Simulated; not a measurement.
## Electronic structure of CH2Ge2O in real space

```yaml
atoms:
  - { symbol: C, position_ang: [0.3387, -2.1657, 0.4204] }
  - { symbol: Ge, position_ang: [-0.7357, -2.0578, 2.1453] }
  - { symbol: Ge, position_ang: [-1.3508, -2.8469, -0.4865] }
  - { symbol: O, position_ang: [-2.1542, -2.0643, 0.9727] }
  - { symbol: H, position_ang: [1.3409, -2.6083, 0.3189] }
  - { symbol: H, position_ang: [0.3730, -1.1062, 0.0947] }
```

Geometry: B3LYP-D3(BJ)/def2-SVP.

These are results of isolated molecule in a Gaussian basis; Kohn-Sham density functional theory, functional PBE0, not measurements.

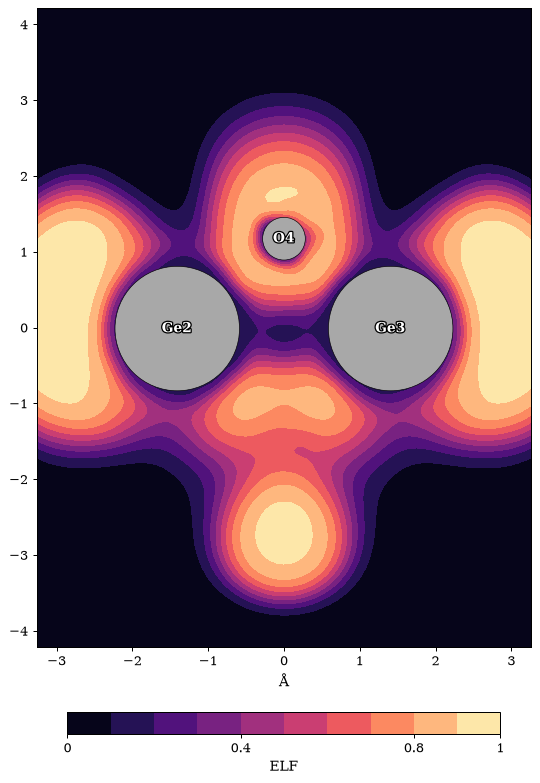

Figure 1. ELF on the plane of atoms Ge2, O4 and Ge3. Grey discs cover the atomic cores.

Describe what can be read from this map.

Answer. The plane passes through Ge and O nuclei. Ge–O (1.84 Å): the ELF peaks at about 0.85 in the valence shell of O, 0.6 Å from its nucleus, and is about 0.30 at the midpoint. The ELF also peaks beside O4, away from the bonds: lone-pair regions.

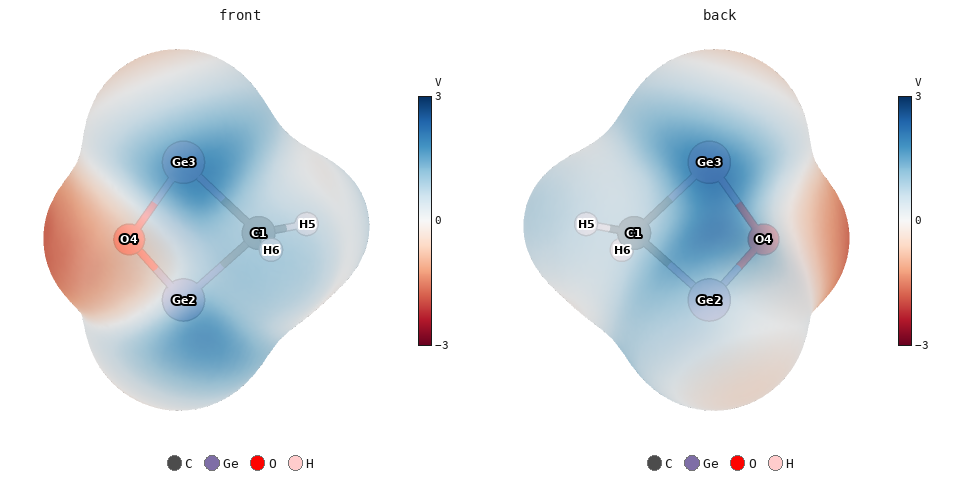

Figure 2. The electrostatic potential painted on the density surface at 0.002 e/bohr³, seen from the front and from behind; the colour scale runs from red (negative) to blue (positive).

Describe the electrostatic potential map.

Answer. The most negative region (about −1.7 V) lies over O4, the most positive (about +2.1 V) over Ge2 and Ge3. O4 is a likely acceptor of a hydrogen bond.

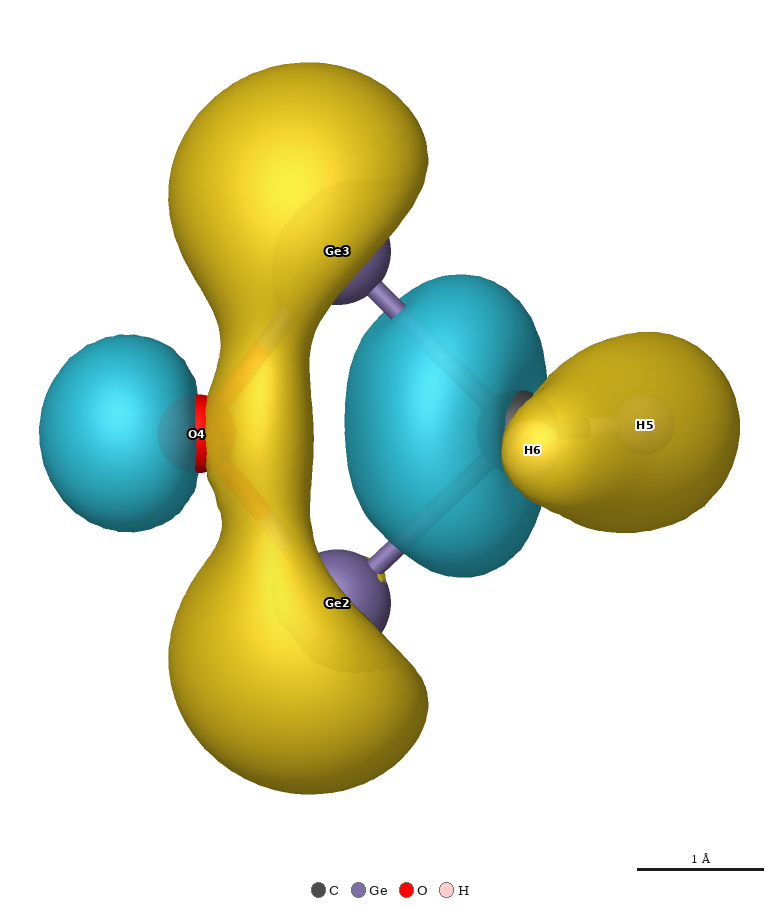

Figure 3. The HOMO−1 at ±0.1 Å⁻³ᐟ² (yellow and cyan are the two phases), seen across its widest extent.

Describe this orbital and give its energy.

Answer. Its weight (Hirshfeld) is mainly on C1 (about 30 %), Ge2 (about 20 %), Ge3 (about 20 %) and O4 (about 20 %). Its energy is −7.71 eV.

The run behind this (6 atoms in its input) needed 30 s of wall time on one thread of AMD EPYC (Zen 3). Command: `dft run input.yaml --threads 1 --pin off --max-ram 2610MiB --events-out events.jsonl --progress --plain --runs-dir runs`. The host was shared, so the time is rough. The program was a development build.
